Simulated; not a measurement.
# Calculations on C$_{2}$H$_{10}$Ge

### Relaxation

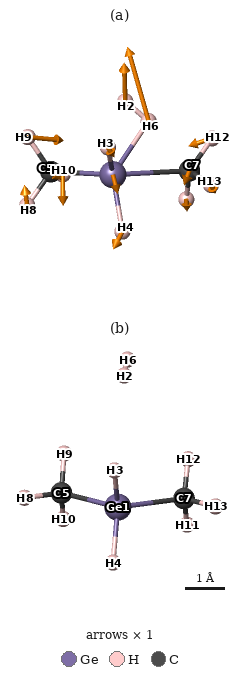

The structure of C2H10Ge (started from a transition state, displaced along its imaginary mode) before (top) and after (bottom) a relaxation, at one scale. The orange arrows give the displacements, at their true length.

The picture is a ball-and-stick view, seen at a tilt.

Level of theory: RKS PBE0-D4/def2-TZVP. Set-up: force threshold 0.005 eV/Å; at most 200 steps.

### What changed between the two?

H6 moves most after the best rigid fit: 2.02 Å. By element the largest moves are H 2.02 Å, Ge 0.52 Å, C 0.41 Å. Some distances before and after: Ge1–H6 1.838 → 3.910 Å, Ge1–H2 2.046 → 3.431 Å, Ge1–C7 2.158 → 1.954 Å, H2–H6 0.798 → 0.747 Å. Bonds break, among them: Ge1–H6 (1.84 → 3.91 Å). Among the angles between lasting bonds that change: Ge1–C7–H12 132.3° → 110.2°, H4–Ge1–C7 87.7° → 109.7°, Ge1–C7–H13 99.4° → 110.7°. Among other motions, groups turn about Ge1–C5 by about 35°. Over 27 accepted moves (30 points after the start) the energy falls by 215.1 kJ/mol. The largest force component goes from 1.5 to 0.0015 eV/Å. The line search rejected the trial steps at points 9, 18, 20 of the run, counted from 0. The run took 42 s on 8 threads of Arm Neoverse V1, with other jobs on the host.

### Relaxation

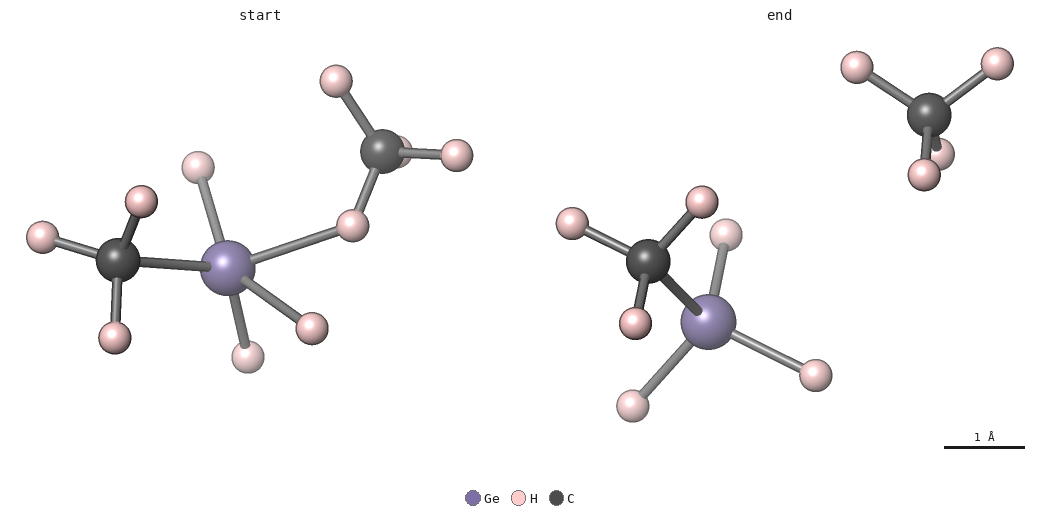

The structure of C₂H₁₀Ge (started from a transition state, displaced along its imaginary mode) before (left) and after (right) a relaxation, at one scale.

A ball-and-stick model, seen from a free direction.

Method: RKS PBE0-D4/def2-TZVP. (force threshold 0.005 eV/Å; at most 200 steps)

Summarise the run.

Over 34 accepted moves (35 points after the start) the energy falls by 2.903 eV. Largest force component: 1.9 eV/Å at the start, 0.0034 eV/Å at the end. The line search rejected the trial step at point 8 of the run, counted from 0. The forces were under the threshold at step 27 (counted from 0), but the run went on from there. The largest move after the best rigid fit is that of an H atom, 1.81 Å. Largest moves by element: H 1.81 Å, Ge 0.93 Å, C 0.75 Å. Some distances before and after: Ge–H 1.759 → 3.758 Å, C–Ge 2.445 → 3.947 Å, Ge–H 1.744 → 1.539 Å, Ge–H 1.648 → 1.539 Å. Bonds break, among them: Ge–H (1.76 → 3.76 Å). Bond angles that change, for instance: H–Ge–H 150.4° → 108.5°, H–Ge–C 90.0° → 110.5°, H–Ge–H 90.8° → 108.4°. The run took 45 s on 8 threads of Arm Neoverse V1, with other jobs on the host.

### Reaction

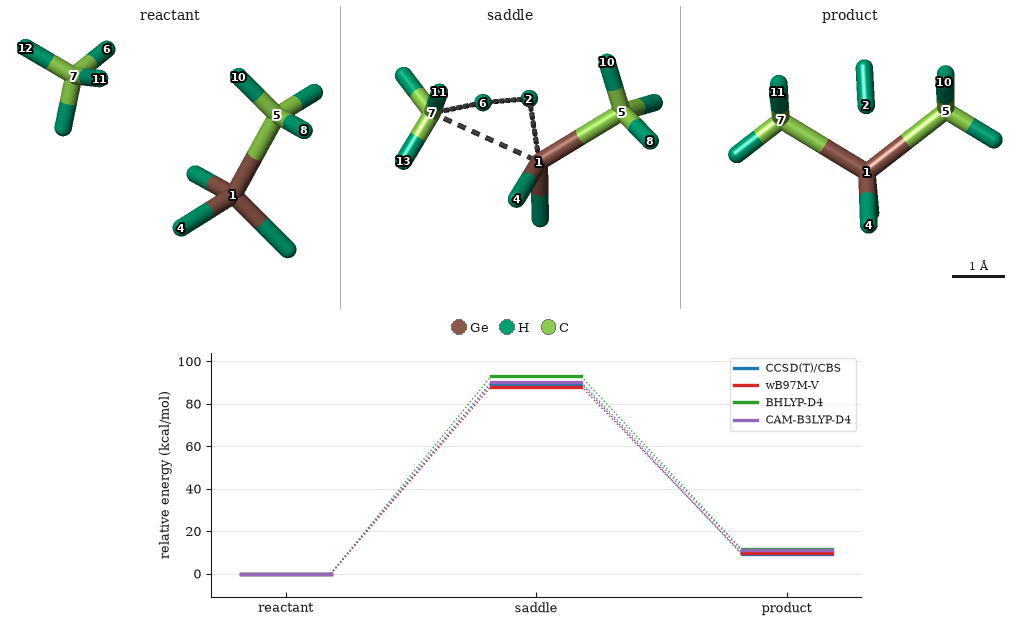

A reaction step of C2H10Ge, with its energy diagram. Style: stick. Shown face on. Dashed sticks mark bonds that form or break.

Stationary points at PBE0-D4/def2-TZVP, single-point energies with CCSD(T)/CBS, wB97M-V, BHLYP-D4, CAM-B3LYP-D4 (def2-TZVPP where no basis is named). The energies are electronic, without zero-point or thermal terms, and both ends are the minima reached downhill from the saddle, with any fragments still in contact. CCSD(T)/CBS stands for a frozen-core estimate: MP2 correlation extrapolated from def2-TZVPP and def2-QZVPP, CCSD(T) minus MP2 from the smaller set.

What happens, and what does it cost?

Answer. Counted by bonded pieces, the reactant holds CH₄ + CH₆Ge and the product holds C₂H₈Ge + H₂. From the reactant over the saddle to the product, bonds form: C–Ge (3.95 → 2.30 → 1.95 Å), H–H (3.25 → 1.15 → 0.75 Å). Bonds break: Ge–H (1.54 → 1.89 → 3.43 Å), C–H (1.09 → 1.38 → 3.91 Å). The saddle has one imaginary mode, 1777i cm⁻¹. With CCSD(T)/CBS the barrier is 89.4 kcal/mol from the reactant and 80.2 kcal/mol from the product, and the product lies 9.3 kcal/mol above the reactant.

```csv
level,barrier from the reactant (kcal/mol),barrier from the product (kcal/mol),the product less the reactant (kcal/mol)
CCSD(T)/CBS,89.4,80.2,9.3
wB97M-V,88.1,78.2,9.9
BHLYP-D4,92.9,81.4,11.5
CAM-B3LYP-D4,90.2,79.0,11.3
```

Against CCSD(T)/CBS, CAM-B3LYP-D4 comes closest on the barrier from the reactant (+0.8 kcal/mol) and BHLYP-D4 misses most (+3.5 kcal/mol).

Limits of the set-up: the start holds two separate molecules, 2.8 Å apart at their closest, whose relative position is a soft coordinate.
